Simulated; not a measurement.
A series of calculations on C2H11AlGeSi

Part 1: Relaxation

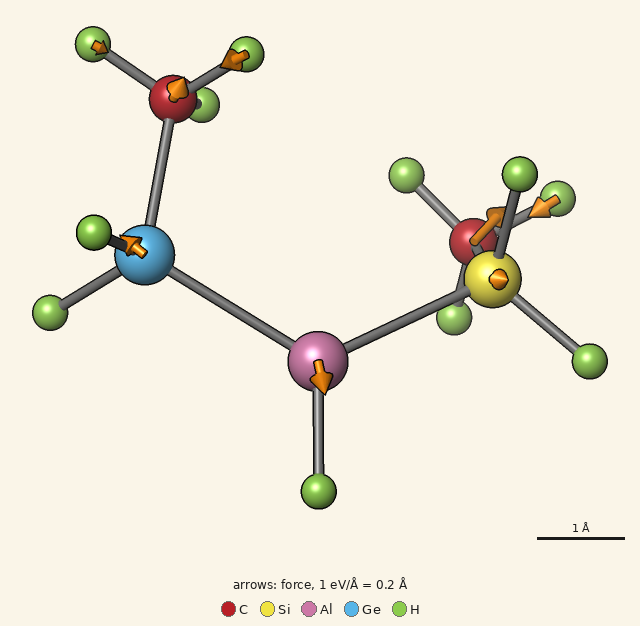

Starting geometry of C$_{2}$H$_{11}$AlGeSi with the computed forces as orange arrows. The picture is a ball-and-stick view, seen from a free direction.

The run was meant to prepare an end point of a later path (torsion) calculation, from a guessed geometry; whether the relaxed structure still is that end point isn't judged here.

All numbers below come from an electronic-structure code, RHF/def2-SVP. Set-up: no spin polarisation; force threshold 0.015 eV/Å; at most 40 steps.

> What follows when this structure is relaxed?

It isn't relaxed: the largest force vector, on a C atom, is 3.81 eV/Å. The final displacements have little in common with the starting forces (cosine between the two patterns 0.07). The energy falls by 0.648 eV in 35 accepted moves (37 points after the start). The largest force component goes from 3.3 to 0.0068 eV/Å. The line search rejected the trial steps at points 6, 18 of the run, counted from 0. The atom that moves furthest after the best rigid fit is an H atom (1.21 Å). Largest moves by element: H 1.21 Å, Si 0.42 Å, C 0.38 Å, Al 0.37 Å, Ge 0.11 Å. Some distances before and after: Al–Ge 2.344 → 2.529 Å, Al–Si 2.352 → 2.496 Å, C–Si 1.815 → 1.900 Å, C–H 1.172 → 1.092 Å. Bond angles that change, for instance: C–Si–Al 107.8° → 114.7°, Al–Ge–C 109.4° → 114.9°, Al–Ge–H 114.7° → 110.4°. Among other motions, groups turn about Al–Si by about 45°.

Part 2: Relaxation

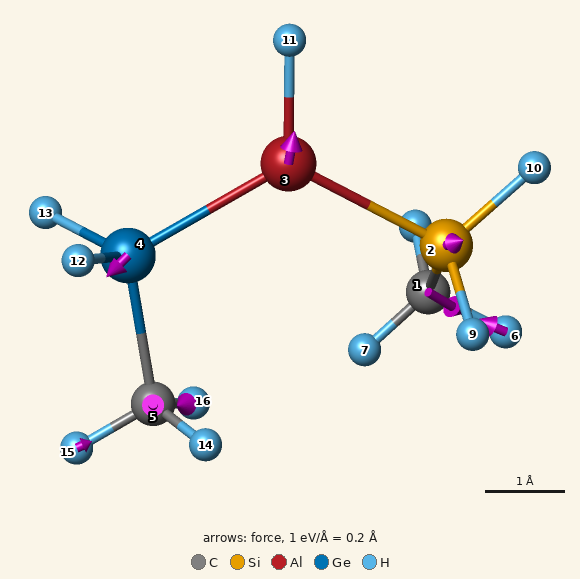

Starting geometry of C2H11AlGeSi with the computed forces as purple arrows. A ball-and-stick model, seen at a tilt.

The run was meant to prepare an end point of a later path (torsion) calculation, from a guessed geometry; whether the relaxed structure still is that end point isn't judged here.

Level of theory: RHF/def2-SVP.

Input file:
```yaml
crystal:
  periodic: [false, false, false]
  atoms:
    - { symbol: C, position_ang: [0.4278, 1.8566, -1.4068] }
    - { symbol: Si, position_ang: [1.4964, 1.4116, -0.0091] }
    - { symbol: Al, position_ang: [1.4849, -0.9328, 0.1851] }
    - { symbol: Ge, position_ang: [2.14944, -2.30214, -1.59766] }
    - { symbol: C, position_ang: [2.74545, -1.1671, -3.1141] }
    - { symbol: H, position_ang: [0.3811, 3.0212, -1.5282] }
    - { symbol: H, position_ang: [0.7701, 1.4388, -2.3537] }
    - { symbol: H, position_ang: [-0.6138, 1.57, -1.2154] }
    - { symbol: H, position_ang: [2.8677, 1.9114, -0.2344] }
    - { symbol: H, position_ang: [1.004, 2.0117, 1.2635] }
    - { symbol: H, position_ang: [0.93837, -1.61348, 1.54273] }
    - { symbol: H, position_ang: [3.3558, -3.19512, -1.21886] }
    - { symbol: H, position_ang: [1.0464, -3.19457, -2.16239] }
    - { symbol: H, position_ang: [3.60476, -0.55273, -2.8437] }
    - { symbol: H, position_ang: [3.00134, -1.79758, -4.00525] }
    - { symbol: H, position_ang: [1.87238, -0.45289, -3.4007] }
basis:
  gaussian: { orbitals: def2-SVP }
hamiltonian:
  xc: hf
relax:
  f_tol: 0.015
  max_steps: 40
```

Run as
```bash
dft run input.yaml --threads 2 --pin off --max-ram 3072MiB --backend cpu --events-out ev --progress --plain --runs-dir out
```

Question: Is this structure relaxed? If not, where do the atoms go?

Answer: It isn't relaxed: the largest force vector, on C1, is 3.77 eV/Å. The final displacements have little in common with the starting forces (cosine between the two patterns 0.06). The energy falls by 62.8 kJ/mol in 33 accepted moves (38 points after the start). Largest force component: 3.2 eV/Å at the start, 0.013 eV/Å at the end. The line search rejected the trial steps at points 9, 17, 25, 35, 37 of the run, counted from 0. The forces were under the threshold at step 10 (counted from 0), but the run went on from there. The atom that moves furthest after the best rigid fit is H9 (1.16 Å). By element the largest moves are H 1.16 Å, Si 0.42 Å, C 0.40 Å, Al 0.29 Å, Ge 0.12 Å. Some distances before and after: Al3–Ge4 2.344 → 2.529 Å, Si2–Al3 2.352 → 2.496 Å, C1–Si2 1.815 → 1.900 Å, C1–H6 1.172 → 1.092 Å. Bond angles that change, for instance: C1–Si2–Al3 107.8° → 114.7°, Al3–Ge4–C5 109.4° → 114.9°, Al3–Ge4–H13 114.7° → 109.3°. Among other motions, groups turn about Si2–Al3 by about 45°.

Part 3: Path

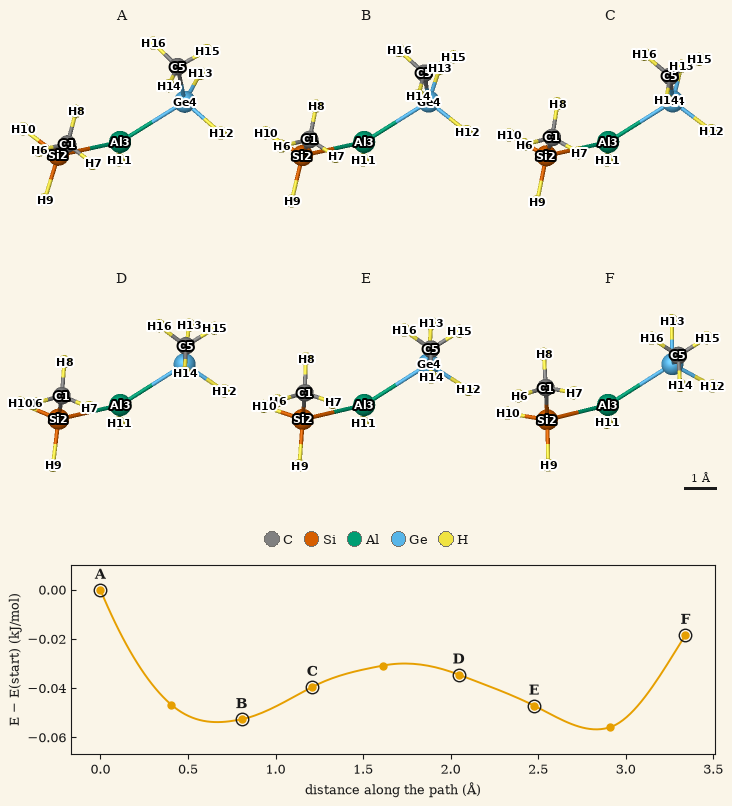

A search for the minimum-energy path of C$_{2}$H$_{11}$AlGeSi by the nudged elastic band. Images are numbered from 0 (start) to 8 (end). Frames A to F are images 0, 2, 3, 5, 6, 8. Style: ball-and-stick. Shown from a free direction.

Computed with an electronic-structure code, RHF/def2-SVP. Settings: 7 movable images; climbing image; force threshold 0.05 eV/Å; iteration limit 60; starting path through a guess of the saddle point.

Question: What happens along the path, and what is the barrier?

Answer: The motion is a rotation about the Si2–Al3 bond by about 30°, with a turn of about 30° about Al3–Ge4. No bond forms or breaks between the ends. No barrier shows: the energy is highest at the start, and the end lies 0.02 kJ/mol below the start. The band converged in 10 iterations. The largest component of the band force went from 3.5 to 0.016 eV/Å.

Cost: 3 timed runs behind this (inputs of 16 atoms) needed 2.2 to 4.2 min of wall time each, on 2 threads of Intel Xeon Platinum 8488C (Sapphire Rapids). The hosts were shared, and the program was a development build.
